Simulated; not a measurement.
The input:

```
crystal:
  lattice:
    - [-3.34693, 3.364813, 2.745463]
    - [3.355569, -3.366578, 2.758197]
    - [3.353686, 3.373334, -2.747623]
  atoms:
    - { symbol: "Y", position: [0.995114, 0.99649, 0.025482] }
    - { symbol: Ga, position: [0.304996, 0.350727, 0.625029] }
    - { symbol: Ga, position: [0.296646, 0.716713, 0.996948] }
    - { symbol: Ga, position: [0.699012, 0.703967, 0.385831] }
    - { symbol: Ga, position: [0.729747, 0.317617, 0.003595] }
    - { symbol: Ti, position: [0.753107, 0.245116, 0.494028], spin: 1.0 }
kpoints:
  mp_grid: { grid: [4, 4, 4], shift: [0.0, 0.5, 0.5] }
magnetization:
  spin_polarized: true
scf:
  occupations: { method: fermi_dirac, width: 0.0295 }
  lower_state_search: "off"
  max_iter: 200
hamiltonian:
  pseudopotentials: { kind: paw }
  xc: pbe
basis:
  ecutwfc: 420
  fft_grid_basis: typed
output:
  forces: true
  stress: true
  eigenvalues: true
  bader: true
  populations: true
  elf: true
  write_potential: true
  volumetric_format: npy
  dos:
    e_range: [-12, 8]
    de: 0.05
    projected: { site_lists: { Ga: [Ga], Ti: [Ti], "Y": ["Y"] } }
checkpoint:
  read: saved_state
```

What will the density of states look like?

It is a metal. The density of states at the Fermi level is about 5.2 per eV and cell (mean within 0.25 eV), or 0.87 per atom. By projected weight, the states within 0.3 eV of the Fermi level are Ti 3d (35 %), Ga 4p (35 %) and Y 4d (25 %). At the Fermi level spin up gives about 2.6 and spin down about 2.6 states per eV, a polarisation (up − down)/(up + down) of about 0.0.

The atoms aren't at rest in this cell (largest force 0.9 eV/Å), so the relaxed material can differ.

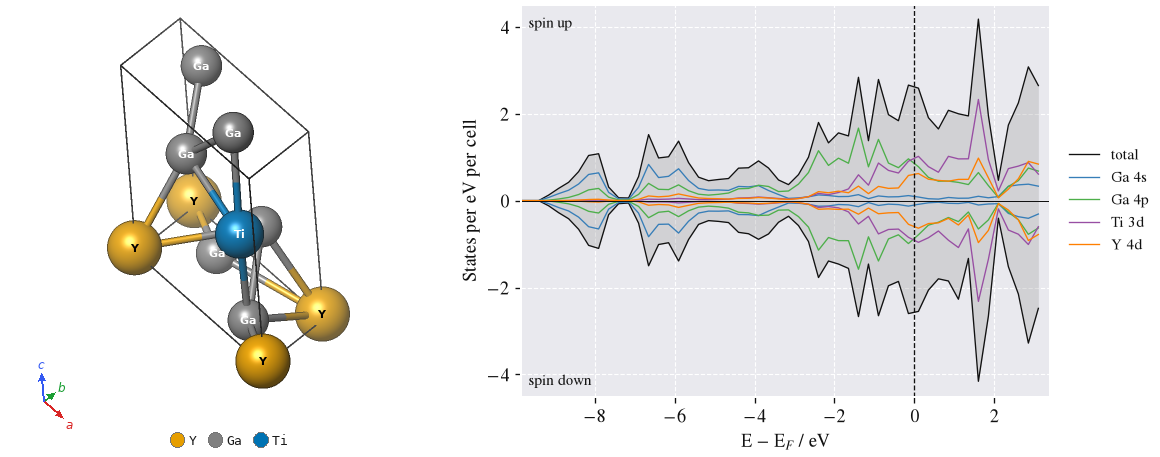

Density of states, beside the structure. Energies are counted from the Fermi level. The partial curves are projected on Löwdin-orthogonalised atomic shells. Spin-down states are drawn negative.

The run behind this (6 atoms in its input) needed 2.2 min of wall time on one thread (processor not recorded). The program was a development build.
